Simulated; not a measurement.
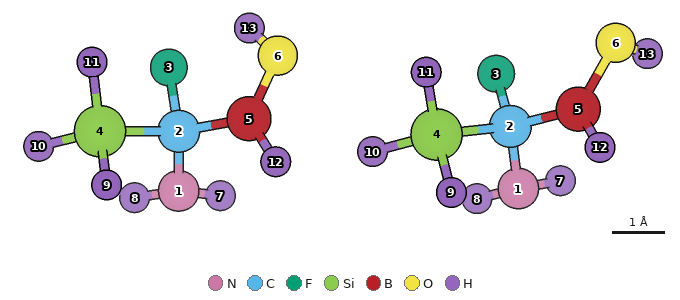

Two geometries of CH₇BFNOSi, drawn at one scale. One is the start of a relaxation, the other its converged end. A ball-and-stick model, seen from a free direction.

These are results of RKS CAM-B3LYP-D4/6-31G*, not measurements. Settings: no spin polarisation; force threshold 0.015 eV/Å; at most 40 steps.

Which of the two is the end point?

The left one is the relaxed one. The run was meant to prepare an end point of a later path (torsion) calculation, from a guessed geometry; whether the relaxed structure still is that end point isn't judged here. The energy falls by 36.9 kcal/mol in 15 geometry steps. Largest force component: 3.3 eV/Å at the start, 0.0048 eV/Å at the end. H13 moves most after the best rigid fit: 1.23 Å. Largest moves by element: H 1.23 Å, F 0.30 Å, B 0.28 Å, O 0.26 Å, C 0.19 Å, Si 0.12 Å. Among the contacts that change: B5–O6 1.485 → 1.341 Å, C2–F3 1.371 → 1.476 Å, Si4–H11 1.398 → 1.481 Å, N1–H7 1.092 → 1.014 Å. Bond angles that change, for instance: C2–N1–H7 107.5° → 114.8°, F3–C2–Si4 109.4° → 102.7°, Si4–C2–B5 106.0° → 112.4°. Among other motions, groups turn about B5–O6 by about 90°.

The CAM-B3LYP-D4/6-31G* relaxation behind this (13 atoms in its input) took 2 min (wall time) on 2 threads of Intel Xeon Platinum 8259CL (Skylake/Cascade Lake), with a peak memory of 0.33 GiB. The host was shared, so the time is rough. The program was a development build.
